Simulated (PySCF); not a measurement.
**NMR shielding calculation, with input and output: C4H7ClO**

C4H7ClO, computed with GIAO PBE0/pcSseg-1 NMR shielding, non-relativistic, gas phase (PySCF 2.14.0).

The geometry comes from this level: GFN2-xTB. Figures and captions count atoms from 1; the log counts them from 0 in places.

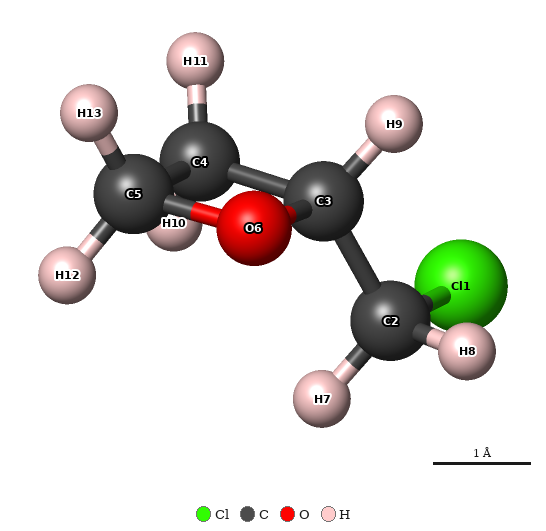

*The structure (ball-and-stick view, seen at a tilt; atoms are numbered from 1 in the order of the input).*

### Results in brief

- outcome: converged
- total energy: −691.558490 hartree
- HOMO: −7.49 eV
- LUMO: 0.79 eV
- dipole moment: 1.55 D
- isotropic shielding, Cl: 918.0 ppm
- isotropic shielding, C: 104.2 to 158.7 ppm
- isotropic shielding, O: 291.9 ppm
- isotropic shielding, H: 26.9 to 29.4 ppm
- hardware: 1 CPU thread, shared host
- wall time: 12 s
- peak memory: 0.67 GiB

### Input file
```
{"job": {"kind": "nmr", "xc": "PBE0", "basis": "pcSseg-1"}, "charge": 0, "multiplicity": 1}
Cl     2.336600     1.468621    -0.663098
C      1.606274    -0.121653    -0.352712
C      0.394056     0.040815     0.549262
C     -0.836223     0.697445    -0.089017
C     -1.498609    -0.666988     0.117657
O     -0.307592    -1.195518     0.712310
H      1.318209    -0.550103    -1.312841
H      2.358661    -0.750323     0.122695
H      0.697999     0.459565     1.515517
H     -0.701725     0.998524    -1.124255
H     -1.267158     1.515207     0.480251
H     -1.768701    -1.208709    -0.792448
H     -2.336180    -0.686399     0.818949
```

The first line tells a small driver script what to run in PySCF; the rest is the geometry in Å.

Command:
```bash
OMP_NUM_THREADS=1 python <driver script> task.json out
```

### Log
```
coarse grid: 11400 points
cycle   1  E = -691.4477448242  dE =  7.727e-01  |g| = 5.715e-01  |ddm| = 3.132e+00
cycle   2  E = -691.3732964864  dE =  7.445e-02  |g| = 8.676e-01  |ddm| = 1.233e+00
cycle   3  E = -691.5099463399  dE = -1.366e-01  |g| = 8.010e-02  |ddm| = 8.190e-01
cycle   4  E = -691.5111316169  dE = -1.185e-03  |g| = 2.779e-02  |ddm| = 8.944e-02
cycle   5  E = -691.5112907959  dE = -1.592e-04  |g| = 7.155e-03  |ddm| = 2.850e-02
cycle   6  E = -691.5113015807  dE = -1.078e-05  |g| = 1.954e-03  |ddm| = 6.577e-03
cycle   7  E = -691.5113023867  dE = -8.060e-07  |g| = 4.699e-04  |ddm| = 1.858e-03
final grid: 105392 points
cycle   8  E = -691.5584630207  dE = -2.723e-05  |g| = 1.191e-02  |ddm| = 2.685e-02
cycle   9  E = -691.5584303163  dE =  3.270e-05  |g| = 1.786e-02  |ddm| = 1.939e-02
cycle  10  E = -691.5584899984  dE = -5.968e-05  |g| = 1.458e-03  |ddm| = 1.231e-02
cycle  11  E = -691.5584903919  dE = -3.935e-07  |g| = 3.104e-04  |ddm| = 1.465e-03
cycle  12  E = -691.5584904116  dE = -1.977e-08  |g| = 6.609e-05  |ddm| = 3.428e-04
cycle  13  E = -691.5584904125  dE = -8.877e-10  |g| = 2.413e-05  |ddm| = 9.897e-05
```

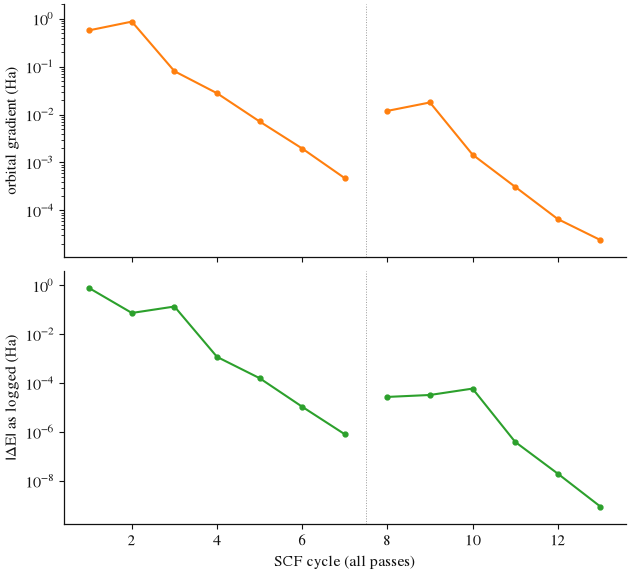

*Convergence of the self-consistent field: orbital gradient and size of the energy change against the SCF cycle. The dotted line marks the change from a coarse to the final integration grid.*

The first 7 cycles use a coarse grid, the final grid takes over at cycle 8, and the field converges after 13 cycles in all.

```
converged SCF energy = -691.5584904125

GIAO shielding tensors (ppm)
atom      isotropic    diamagn.    paramagn.     s11        s22        s33       span
  0 Cl     918.046    1145.814    -227.768    796.301    861.137   1096.701    300.400
  1 C      134.388     246.970    -112.582    112.400    132.438    158.325     45.925
  2 C      104.192     245.672    -141.480     75.957     84.498    152.120     76.163
  3 C      158.662     248.923     -90.261    143.508    148.807    183.671     40.163
  4 C      117.072     246.265    -129.193     89.222     92.584    169.411     80.190
  5 O      291.943     397.113    -105.170    236.964    281.670    357.196    120.232
  6 H       28.186      29.475      -1.289     23.719     27.133     33.705      9.986
  7 H       27.958      28.498      -0.539     22.638     27.642     33.594     10.956
  8 H       26.955      30.221      -3.266     23.581     28.239     29.046      5.464
  9 H       29.356      30.162      -0.806     26.709     28.803     32.557      5.847
 10 H       28.869      29.908      -1.039     25.799     27.280     33.526      7.727
 11 H       27.019      29.171      -2.152     24.228     24.689     32.141      7.914
 12 H       26.922      28.703      -1.781     24.098     25.006     31.661      7.563
```

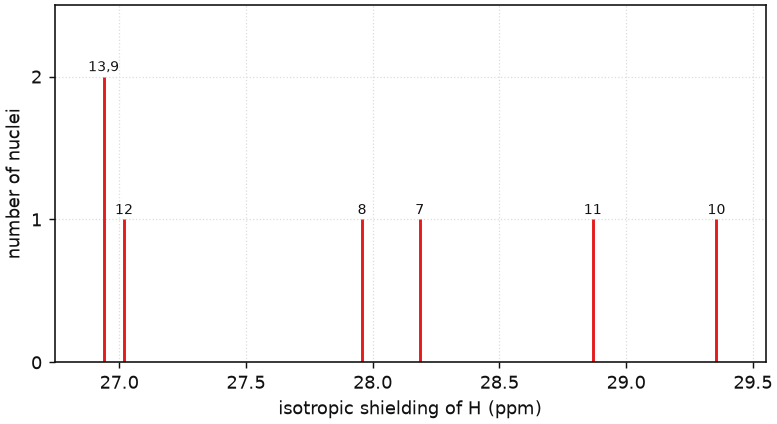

*Isotropic shieldings of the hydrogen nuclei in this fixed geometry, labelled by atom number; shielding grows to the right, so chemical shift grows to the left.*

The least shielded is H13 (26.9 ppm), the most shielded H10 (29.4 ppm).

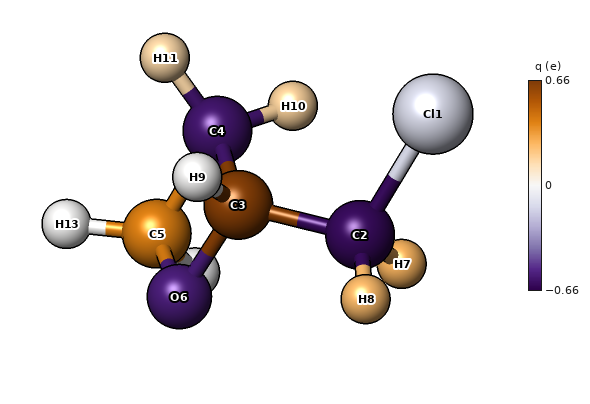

*ESP-fitted charges, as the colour of each atom (ball-and-stick view, seen at a tilt; atoms are numbered from 1 in the order of the input).*

By element: Cl −0.12, C −0.62 to +0.63, O −0.55 and H 0.00 to +0.26 e.

Hardware: one thread of Arm Neoverse V2. The machine was shared with other jobs.
